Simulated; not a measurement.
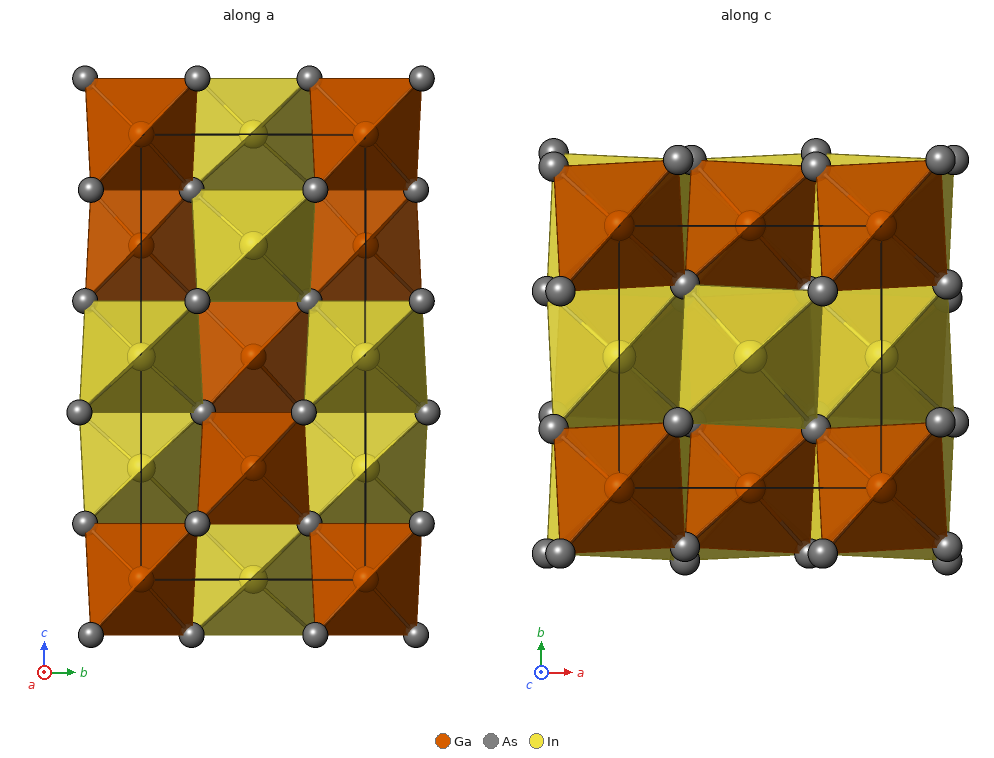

Polyhedral representation of a periodic structure, projected along the a axis and along the c axis. The outline marks the conventional unit cell. Some atoms of the next cells are drawn as well.

InGaAs₂, space group I-42d (No. 122), a = 5.90 Å, b = 5.90 Å, c = 11.70 Å, α = 90.00°, β = 90.00°, γ = 90.00°.

Method used: difference of finished runs, DFT, r2SCAN, plane waves, PAW. It ran with plane waves to 500 eV.

Question: Does it come out as a metal, or with a gap?

Answer: A semiconductor at this level, with a gap of 0.45 eV.

Starting structure: a structure type filled with these elements by a generator (whether the compound takes this form wasn't checked). Earlier steps of the study may have refined or changed the cell and positions. An electronic-structure calculation with the program was run on it.
